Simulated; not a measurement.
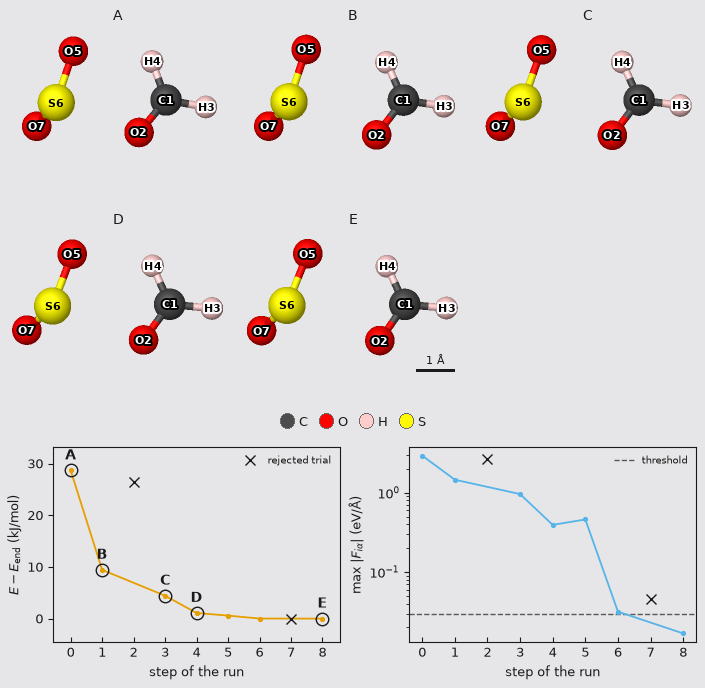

Frames of a relaxation of CH$_{2}$O$_{3}$S (coarse preliminary run), marked on the history of the run. A ball-and-stick model, seen face on.

Method: RKS PBE-D4/def2-SVP. Settings: force threshold 0.03 eV/Å; at most 250 steps.

**Describe the path.**

Over 6 accepted moves (8 points after the start) the energy falls by 28.7 kJ/mol. The largest force component goes from 2.9 to 0.017 eV/Å. The line search rejected the trial steps at points 2, 7 of the run, counted from 0. The largest move after the best rigid fit is that of O7, 0.27 Å. Largest moves by element: O 0.27 Å, H 0.18 Å, S 0.12 Å, C 0.10 Å. Among the contacts that change: O2–S6 2.338 → 2.642 Å, O5–S6 1.445 → 1.495 Å, S6–O7 1.437 → 1.485 Å, C1–H3 1.093 → 1.125 Å. Among the angles between lasting bonds that change: O5–S6–O7 115.2° → 117.3°. From step 0 to 1: O2 moves most (0.10 Å), energy −19.2 kJ/mol. From step 1 to 3: O7 moves most (0.09 Å), energy −5.01 kJ/mol. From step 3 to 4: O7 moves most (0.10 Å), energy −3.34 kJ/mol. From step 4 to 8: H4 moves most (0.06 Å), energy −1.09 kJ/mol.

```csv
step,"E − E(0), kJ/mol","largest force component, eV/Å",note
0,0.00,2.9343,
1,-19.22,1.4589,
2,-2.30,2.6316,rejected
3,-24.23,0.9611,
4,-27.57,0.3934,
5,-28.08,0.4600,
6,-28.64,0.0317,
7,-28.64,0.0456,rejected
8,-28.66,0.0168,
```

Time and hardware: the run behind this (7 atoms in its input) needed 7 s of wall time on 4 threads of Arm Neoverse V1. Command: `dft run in.yaml --threads 4 --pin off --events-out ev --progress --plain --max-ram 9574MiB`. The host was shared with other jobs. The program was a development build.
